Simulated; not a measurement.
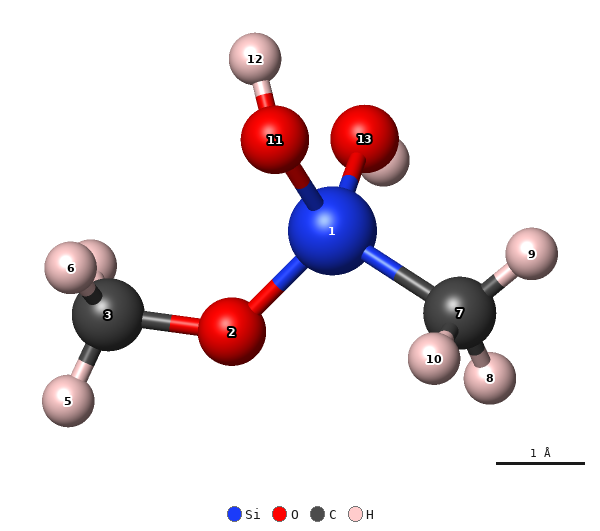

**Figure 1.** The structure as given in the input (ball-and-stick view, seen at a tilt; atoms are numbered from 1 in the order of the input).

C₂H₈O₃Si: molecular dynamics (part 1 of 4)

C₂H₈O₃Si, computed with RKS CAM-B3LYP-D4/6-31G.

It belongs to a series of runs on one base structure; here: dynamics from the start. Figures and captions count atoms from 1; the log counts them from 0 in places.

Input:
```yaml
crystal:
  periodic: [false, false, false]
  atoms:
    - { symbol: Si, position_ang: [-0.05272, -0.124017, -0.002754] }
    - { symbol: O, position_ang: [-0.035416, -0.503337, 1.650767] }
    - { symbol: C, position_ang: [-1.08185, -0.284548, 2.61297] }
    - { symbol: H, position_ang: [-1.899512, -0.999607, 2.469724] }
    - { symbol: H, position_ang: [-0.650684, -0.428987, 3.603836] }
    - { symbol: H, position_ang: [-1.476937, 0.73332, 2.532522] }
    - { symbol: C, position_ang: [1.72253, -0.02853, -0.549091] }
    - { symbol: H, position_ang: [2.260694, -0.939348, -0.277711] }
    - { symbol: H, position_ang: [1.786502, 0.114375, -1.629385] }
    - { symbol: H, position_ang: [2.210555, 0.814824, -0.056267] }
    - { symbol: O, position_ang: [-0.861365, 1.342547, -0.259736] }
    - { symbol: H, position_ang: [-1.731992, 1.416589, -0.672457] }
    - { symbol: O, position_ang: [-1.005271, -1.245395, -0.86784] }
    - { symbol: H, position_ang: [-0.975233, -2.208286, -0.807576] }
basis:
  gaussian: { orbitals: "6-31G" }
hamiltonian:
  xc: cam_b3lyp
  dispersion: d4
md:
  timestep: 1.0
  n_steps: 250
  ensemble: nve
  temperature: 200.0
  initial_velocities: maxwell_boltzmann
  seed: 220855
```

Launch command:
```bash
dft run input.yaml --threads 2 --pin off --max-ram 3072MiB --backend cpu --events-out ev --progress --plain --runs-dir out
```

The program's output:
```
Engine: dft, aarch64-unknown-linux-gnu
Functional definition: CAM-B3LYP
  parameter alpha = 0.19
  parameter beta = 0.46
  parameter omega = 0.33/bohr
  parameter ac = 0.81
  exchange = (1 - alpha - beta)*b88_x + beta*b88_x_sr(omega) + alpha*exact_x + beta*exact_x_lr(omega)
  correlation = (1 - ac)*vwn5_c + ac*lyp_c
973 factors; integrals over basis functions are off by at most 1.8e-4 eV
422 factors; integrals over basis functions are off by at most 3.5e-7 eV
mean field evaluation 1: about -16208.5690 eV, gradient 7.5e1 eV
mean field evaluation 2: about -16206.2053 eV, gradient 8.6e1 eV
mean field evaluation 4: about -16219.0235 eV, gradient 1.7e0 eV
mean field evaluation 8: about -16219.0698 eV, gradient 1.4e-1 eV
mean field evaluation 16: about -16219.0699 eV, gradient 1.5e-5 eV
mean field -16219.06988983 eV, -596.0398247707 hartree, gradient 1.5e-5 eV, S^2 0.000000; 0 other end points of the search recorded, 0 dependent functions left out
the calculation of the forces begins
reference -16219.07000593 eV, -596.0398290373 hartree; 29, 29 occupied and 45, 45 virtual orbitals, 973 factors
md step     0: t =     0.00 fs  T =   200.0 K  F+E_penalty+E_count = -16219.31808140 eV  E_kin = 0.310224 eV  conserved = -16219.00785740 eV  (28 SCF iters)
these checks for a lower state are left out or cut short: starts, cluster_reference, orbital_swaps, neighbouring_geometries, increment
973 factors; integrals over basis functions are off by at most 1.7e-4 eV
422 factors; integrals over basis functions are off by at most 3.5e-7 eV
mean field -16219.05183619 eV, -596.0391613119 hartree, gradient 1.5e-5 eV, S^2 0.000000; 0 other end points of the search recorded, 0 dependent functions left out
the calculation of the forces begins
reference -16219.05195236 eV, -596.0391655810 hartree; 29, 29 occupied and 45, 45 virtual orbitals, 973 factors
md step     1: t =     1.00 fs  T =   189.2 K  F+E_penalty+E_count = -16219.30014595 eV  E_kin = 0.293541 eV  conserved = -16219.00660534 eV  (31 SCF iters, 3 dispersion substeps)
[... from here on the SCF iterations and repeated set-up lines of each step are left out, up to the last step ...]
md step     2: t =     2.00 fs  T =   166.3 K  F+E_penalty+E_count = -16219.26288190 eV  E_kin = 0.257997 eV  conserved = -16219.00488498 eV  (31 SCF iters, 3 dispersion substeps)
md step     3: t =     3.00 fs  T =   146.3 K  F+E_penalty+E_count = -16219.23150125 eV  E_kin = 0.226938 eV  conserved = -16219.00456344 eV  (30 SCF iters, 3 dispersion substeps)
md step     4: t =     4.00 fs  T =   133.2 K  F+E_penalty+E_count = -16219.21192888 eV  E_kin = 0.206606 eV  conserved = -16219.00532331 eV  (31 SCF iters, 3 dispersion substeps)
md step     5: t =     5.00 fs  T =   121.4 K  F+E_penalty+E_count = -16219.19407478 eV  E_kin = 0.188302 eV  conserved = -16219.00577305 eV  (31 SCF iters, 3 dispersion substeps)
md step     6: t =     6.00 fs  T =   107.5 K  F+E_penalty+E_count = -16219.17199365 eV  E_kin = 0.166768 eV  conserved = -16219.00522581 eV  (32 SCF iters, 3 dispersion substeps)
md step     7: t =     7.00 fs  T =    96.9 K  F+E_penalty+E_count = -16219.15445793 eV  E_kin = 0.150292 eV  conserved = -16219.00416628 eV  (32 SCF iters, 3 dispersion substeps)
md step     8: t =     8.00 fs  T =    98.6 K  F+E_penalty+E_count = -16219.15689817 eV  E_kin = 0.152886 eV  conserved = -16219.00401203 eV  (32 SCF iters, 3 dispersion substeps)
md step     9: t =     9.00 fs  T =   113.1 K  F+E_penalty+E_count = -16219.18072647 eV  E_kin = 0.175428 eV  conserved = -16219.00529875 eV  (32 SCF iters, 3 dispersion substeps)
md step    10: t =    10.00 fs  T =   128.9 K  F+E_penalty+E_count = -16219.20656963 eV  E_kin = 0.199980 eV  conserved = -16219.00658954 eV  (31 SCF iters, 3 dispersion substeps)
md step    11: t =    11.00 fs  T =   134.2 K  F+E_penalty+E_count = -16219.21470012 eV  E_kin = 0.208098 eV  conserved = -16219.00660227 eV  (31 SCF iters, 3 dispersion substeps)
md step    12: t =    12.00 fs  T =   128.1 K  F+E_penalty+E_count = -16219.20433414 eV  E_kin = 0.198756 eV  conserved = -16219.00557812 eV  (32 SCF iters, 3 dispersion substeps)
md step    13: t =    13.00 fs  T =   119.8 K  F+E_penalty+E_count = -16219.19061364 eV  E_kin = 0.185872 eV  conserved = -16219.00474116 eV  (31 SCF iters, 3 dispersion substeps)
md step    14: t =    14.00 fs  T =   116.9 K  F+E_penalty+E_count = -16219.18634208 eV  E_kin = 0.181395 eV  conserved = -16219.00494668 eV  (31 SCF iters, 3 dispersion substeps)
md step    15: t =    15.00 fs  T =   118.1 K  F+E_penalty+E_count = -16219.18897657 eV  E_kin = 0.183193 eV  conserved = -16219.00578389 eV  (32 SCF iters, 3 dispersion substeps)
md step    16: t =    16.00 fs  T =   116.2 K  F+E_penalty+E_count = -16219.18635947 eV  E_kin = 0.180230 eV  conserved = -16219.00612984 eV  (32 SCF iters, 3 dispersion substeps)
md step    17: t =    17.00 fs  T =   108.7 K  F+E_penalty+E_count = -16219.17385802 eV  E_kin = 0.168616 eV  conserved = -16219.00524184 eV  (29 SCF iters, 3 dispersion substeps)
md step    18: t =    18.00 fs  T =   103.6 K  F+E_penalty+E_count = -16219.16475836 eV  E_kin = 0.160686 eV  conserved = -16219.00407201 eV  (32 SCF iters, 3 dispersion substeps)
md step    19: t =    19.00 fs  T =   110.0 K  F+E_penalty+E_count = -16219.17525460 eV  E_kin = 0.170602 eV  conserved = -16219.00465225 eV  (32 SCF iters, 3 dispersion substeps)
md step    20: t =    20.00 fs  T =   122.5 K  F+E_penalty+E_count = -16219.19654647 eV  E_kin = 0.189984 eV  conserved = -16219.00656261 eV  (32 SCF iters, 3 dispersion substeps)
md step    21: t =    21.00 fs  T =   125.3 K  F+E_penalty+E_count = -16219.20147127 eV  E_kin = 0.194312 eV  conserved = -16219.00715942 eV  (32 SCF iters, 3 dispersion substeps)
md step    22: t =    22.00 fs  T =   113.1 K  F+E_penalty+E_count = -16219.18125939 eV  E_kin = 0.175399 eV  conserved = -16219.00586084 eV  (32 SCF iters, 3 dispersion substeps)
md step    23: t =    23.00 fs  T =    96.6 K  F+E_penalty+E_count = -16219.15444032 eV  E_kin = 0.149800 eV  conserved = -16219.00464070 eV  (32 SCF iters, 3 dispersion substeps)
md step    24: t =    24.00 fs  T =    86.5 K  F+E_penalty+E_count = -16219.13908280 eV  E_kin = 0.134231 eV  conserved = -16219.00485203 eV  (32 SCF iters, 3 dispersion substeps)
md step    25: t =    25.00 fs  T =    81.8 K  F+E_penalty+E_count = -16219.13263733 eV  E_kin = 0.126937 eV  conserved = -16219.00570016 eV  (31 SCF iters, 3 dispersion substeps)
md step    26: t =    26.00 fs  T =    75.4 K  F+E_penalty+E_count = -16219.12275384 eV  E_kin = 0.116943 eV  conserved = -16219.00581058 eV  (30 SCF iters, 3 dispersion substeps)
md step    27: t =    27.00 fs  T =    66.3 K  F+E_penalty+E_count = -16219.10779032 eV  E_kin = 0.102851 eV  conserved = -16219.00493968 eV  (32 SCF iters, 3 dispersion substeps)
md step    28: t =    28.00 fs  T =    62.5 K  F+E_penalty+E_count = -16219.10091240 eV  E_kin = 0.096871 eV  conserved = -16219.00404120 eV  (32 SCF iters, 3 dispersion substeps)
md step    29: t =    29.00 fs  T =    71.6 K  F+E_penalty+E_count = -16219.11542249 eV  E_kin = 0.111087 eV  conserved = -16219.00433537 eV  (32 SCF iters, 3 dispersion substeps)
md step    30: t =    30.00 fs  T =    90.8 K  F+E_penalty+E_count = -16219.14664379 eV  E_kin = 0.140820 eV  conserved = -16219.00582401 eV  (32 SCF iters, 3 dispersion substeps)
md step    31: t =    31.00 fs  T =   107.1 K  F+E_penalty+E_count = -16219.17287093 eV  E_kin = 0.166075 eV  conserved = -16219.00679637 eV  (32 SCF iters, 3 dispersion substeps)
md step    32: t =    32.00 fs  T =   111.8 K  F+E_penalty+E_count = -16219.17971568 eV  E_kin = 0.173457 eV  conserved = -16219.00625830 eV  (32 SCF iters, 3 dispersion substeps)
md step    33: t =    33.00 fs  T =   108.8 K  F+E_penalty+E_count = -16219.17412543 eV  E_kin = 0.168765 eV  conserved = -16219.00536061 eV  (32 SCF iters, 3 dispersion substeps)
md step    34: t =    34.00 fs  T =   105.4 K  F+E_penalty+E_count = -16219.16881627 eV  E_kin = 0.163552 eV  conserved = -16219.00526468 eV  (32 SCF iters, 3 dispersion substeps)
md step    35: t =    35.00 fs  T =   103.2 K  F+E_penalty+E_count = -16219.16561796 eV  E_kin = 0.160017 eV  conserved = -16219.00560082 eV  (32 SCF iters, 3 dispersion substeps)
md step    36: t =    36.00 fs  T =    99.0 K  F+E_penalty+E_count = -16219.15942686 eV  E_kin = 0.153628 eV  conserved = -16219.00579855 eV  (29 SCF iters, 3 dispersion substeps)
md step    37: t =    37.00 fs  T =    91.1 K  F+E_penalty+E_count = -16219.14696392 eV  E_kin = 0.141316 eV  conserved = -16219.00564746 eV  (32 SCF iters, 3 dispersion substeps)
md step    38: t =    38.00 fs  T =    81.5 K  F+E_penalty+E_count = -16219.13129978 eV  E_kin = 0.126443 eV  conserved = -16219.00485725 eV  (31 SCF iters, 3 dispersion substeps)
md step    39: t =    39.00 fs  T =    77.8 K  F+E_penalty+E_count = -16219.12482169 eV  E_kin = 0.120715 eV  conserved = -16219.00410665 eV  (30 SCF iters, 3 dispersion substeps)
md step    40: t =    40.00 fs  T =    86.0 K  F+E_penalty+E_count = -16219.13807780 eV  E_kin = 0.133319 eV  conserved = -16219.00475831 eV  (32 SCF iters, 3 dispersion substeps)
md step    41: t =    41.00 fs  T =    99.9 K  F+E_penalty+E_count = -16219.16124327 eV  E_kin = 0.154952 eV  conserved = -16219.00629093 eV  (33 SCF iters, 3 dispersion substeps)
md step    42: t =    42.00 fs  T =   106.7 K  F+E_penalty+E_count = -16219.17212444 eV  E_kin = 0.165443 eV  conserved = -16219.00668161 eV  (32 SCF iters, 3 dispersion substeps)
md step    43: t =    43.00 fs  T =   102.5 K  F+E_penalty+E_count = -16219.16456046 eV  E_kin = 0.158940 eV  conserved = -16219.00562082 eV  (31 SCF iters, 3 dispersion substeps)
md step    44: t =    44.00 fs  T =    95.7 K  F+E_penalty+E_count = -16219.15327027 eV  E_kin = 0.148434 eV  conserved = -16219.00483602 eV  (32 SCF iters, 3 dispersion substeps)
md step    45: t =    45.00 fs  T =    93.1 K  F+E_penalty+E_count = -16219.14969544 eV  E_kin = 0.144401 eV  conserved = -16219.00529474 eV  (32 SCF iters, 3 dispersion substeps)
md step    46: t =    46.00 fs  T =    91.4 K  F+E_penalty+E_count = -16219.14768673 eV  E_kin = 0.141705 eV  conserved = -16219.00598156 eV  (32 SCF iters, 3 dispersion substeps)
md step    47: t =    47.00 fs  T =    84.8 K  F+E_penalty+E_count = -16219.13733717 eV  E_kin = 0.131568 eV  conserved = -16219.00576887 eV  (31 SCF iters, 3 dispersion substeps)
md step    48: t =    48.00 fs  T =    75.5 K  F+E_penalty+E_count = -16219.12189501 eV  E_kin = 0.117110 eV  conserved = -16219.00478471 eV  (32 SCF iters, 3 dispersion substeps)
md step    49: t =    49.00 fs  T =    72.5 K  F+E_penalty+E_count = -16219.11639559 eV  E_kin = 0.112380 eV  conserved = -16219.00401571 eV  (32 SCF iters, 3 dispersion substeps)
md step    50: t =    50.00 fs  T =    82.3 K  F+E_penalty+E_count = -16219.13214939 eV  E_kin = 0.127654 eV  conserved = -16219.00449537 eV  (32 SCF iters, 3 dispersion substeps)
md step    51: t =    51.00 fs  T =   100.6 K  F+E_penalty+E_count = -16219.16182767 eV  E_kin = 0.155977 eV  conserved = -16219.00585025 eV  (32 SCF iters, 3 dispersion substeps)
md step    52: t =    52.00 fs  T =   115.7 K  F+E_penalty+E_count = -16219.18588447 eV  E_kin = 0.179521 eV  conserved = -16219.00636298 eV  (32 SCF iters, 3 dispersion substeps)
md step    53: t =    53.00 fs  T =   122.9 K  F+E_penalty+E_count = -16219.19637154 eV  E_kin = 0.190588 eV  conserved = -16219.00578313 eV  (31 SCF iters, 3 dispersion substeps)
md step    54: t =    54.00 fs  T =   125.8 K  F+E_penalty+E_count = -16219.20059858 eV  E_kin = 0.195085 eV  conserved = -16219.00551321 eV  (31 SCF iters, 3 dispersion substeps)
md step    55: t =    55.00 fs  T =   126.6 K  F+E_penalty+E_count = -16219.20233870 eV  E_kin = 0.196431 eV  conserved = -16219.00590775 eV  (29 SCF iters, 3 dispersion substeps)
md step    56: t =    56.00 fs  T =   122.5 K  F+E_penalty+E_count = -16219.19620105 eV  E_kin = 0.190058 eV  conserved = -16219.00614343 eV  (30 SCF iters, 3 dispersion substeps)
md step    57: t =    57.00 fs  T =   111.3 K  F+E_penalty+E_count = -16219.17854312 eV  E_kin = 0.172636 eV  conserved = -16219.00590742 eV  (32 SCF iters, 3 dispersion substeps)
md step    58: t =    58.00 fs  T =    95.0 K  F+E_penalty+E_count = -16219.15276358 eV  E_kin = 0.147364 eV  conserved = -16219.00540000 eV  (32 SCF iters, 3 dispersion substeps)
md step    59: t =    59.00 fs  T =    79.0 K  F+E_penalty+E_count = -16219.12718334 eV  E_kin = 0.122521 eV  conserved = -16219.00466282 eV  (31 SCF iters, 3 dispersion substeps)
md step    60: t =    60.00 fs  T =    70.5 K  F+E_penalty+E_count = -16219.11343617 eV  E_kin = 0.109303 eV  conserved = -16219.00413333 eV  (31 SCF iters, 3 dispersion substeps)
md step    61: t =    61.00 fs  T =    73.7 K  F+E_penalty+E_count = -16219.11898639 eV  E_kin = 0.114301 eV  conserved = -16219.00468502 eV  (32 SCF iters, 3 dispersion substeps)
md step    62: t =    62.00 fs  T =    83.8 K  F+E_penalty+E_count = -16219.13577581 eV  E_kin = 0.130053 eV  conserved = -16219.00572291 eV  (31 SCF iters, 3 dispersion substeps)
md step    63: t =    63.00 fs  T =    92.7 K  F+E_penalty+E_count = -16219.14940969 eV  E_kin = 0.143783 eV  conserved = -16219.00562679 eV  (31 SCF iters, 3 dispersion substeps)
md step    64: t =    64.00 fs  T =   100.5 K  F+E_penalty+E_count = -16219.16082040 eV  E_kin = 0.155961 eV  conserved = -16219.00485969 eV  (31 SCF iters, 3 dispersion substeps)
md step    65: t =    65.00 fs  T =   112.9 K  F+E_penalty+E_count = -16219.18014166 eV  E_kin = 0.175061 eV  conserved = -16219.00508086 eV  (32 SCF iters, 3 dispersion substeps)
md step    66: t =    66.00 fs  T =   127.7 K  F+E_penalty+E_count = -16219.20414053 eV  E_kin = 0.198029 eV  conserved = -16219.00611173 eV  (32 SCF iters, 3 dispersion substeps)
md step    67: t =    67.00 fs  T =   136.1 K  F+E_penalty+E_count = -16219.21770560 eV  E_kin = 0.211054 eV  conserved = -16219.00665155 eV  (31 SCF iters, 3 dispersion substeps)
md step    68: t =    68.00 fs  T =   133.1 K  F+E_penalty+E_count = -16219.21262975 eV  E_kin = 0.206509 eV  conserved = -16219.00612122 eV  (32 SCF iters, 3 dispersion substeps)
md step    69: t =    69.00 fs  T =   123.8 K  F+E_penalty+E_count = -16219.19705839 eV  E_kin = 0.192052 eV  conserved = -16219.00500653 eV  (32 SCF iters, 3 dispersion substeps)
md step    70: t =    70.00 fs  T =   118.2 K  F+E_penalty+E_count = -16219.18784887 eV  E_kin = 0.183349 eV  conserved = -16219.00449975 eV  (31 SCF iters, 3 dispersion substeps)
md step    71: t =    71.00 fs  T =   120.7 K  F+E_penalty+E_count = -16219.19243514 eV  E_kin = 0.187198 eV  conserved = -16219.00523760 eV  (32 SCF iters, 3 dispersion substeps)
md step    72: t =    72.00 fs  T =   125.0 K  F+E_penalty+E_count = -16219.20008171 eV  E_kin = 0.193898 eV  conserved = -16219.00618404 eV  (31 SCF iters, 3 dispersion substeps)
md step    73: t =    73.00 fs  T =   123.5 K  F+E_penalty+E_count = -16219.19740388 eV  E_kin = 0.191543 eV  conserved = -16219.00586060 eV  (30 SCF iters, 3 dispersion substeps)
md step    74: t =    74.00 fs  T =   118.7 K  F+E_penalty+E_count = -16219.18896565 eV  E_kin = 0.184173 eV  conserved = -16219.00479223 eV  (30 SCF iters, 3 dispersion substeps)
md step    75: t =    75.00 fs  T =   119.0 K  F+E_penalty+E_count = -16219.18946402 eV  E_kin = 0.184640 eV  conserved = -16219.00482397 eV  (32 SCF iters, 3 dispersion substeps)
md step    76: t =    76.00 fs  T =   124.1 K  F+E_penalty+E_count = -16219.19840671 eV  E_kin = 0.192539 eV  conserved = -16219.00586740 eV  (32 SCF iters, 3 dispersion substeps)
md step    77: t =    77.00 fs  T =   125.5 K  F+E_penalty+E_count = -16219.20090669 eV  E_kin = 0.194629 eV  conserved = -16219.00627762 eV  (31 SCF iters, 3 dispersion substeps)
md step    78: t =    78.00 fs  T =   119.0 K  F+E_penalty+E_count = -16219.19029518 eV  E_kin = 0.184554 eV  conserved = -16219.00574085 eV  (33 SCF iters, 3 dispersion substeps)
md step    79: t =    79.00 fs  T =   108.8 K  F+E_penalty+E_count = -16219.17386695 eV  E_kin = 0.168772 eV  conserved = -16219.00509473 eV  (31 SCF iters, 3 dispersion substeps)
md step    80: t =    80.00 fs  T =   101.2 K  F+E_penalty+E_count = -16219.16171648 eV  E_kin = 0.157018 eV  conserved = -16219.00469824 eV  (32 SCF iters, 3 dispersion substeps)
```

The CAM-B3LYP-D4/6-31G dynamics run behind this (14 atoms in its input) needed 14 min on 2 threads of Arm Neoverse V1, with a peak memory of 0.2 GiB. The host was shared with other jobs. The program was a development build.
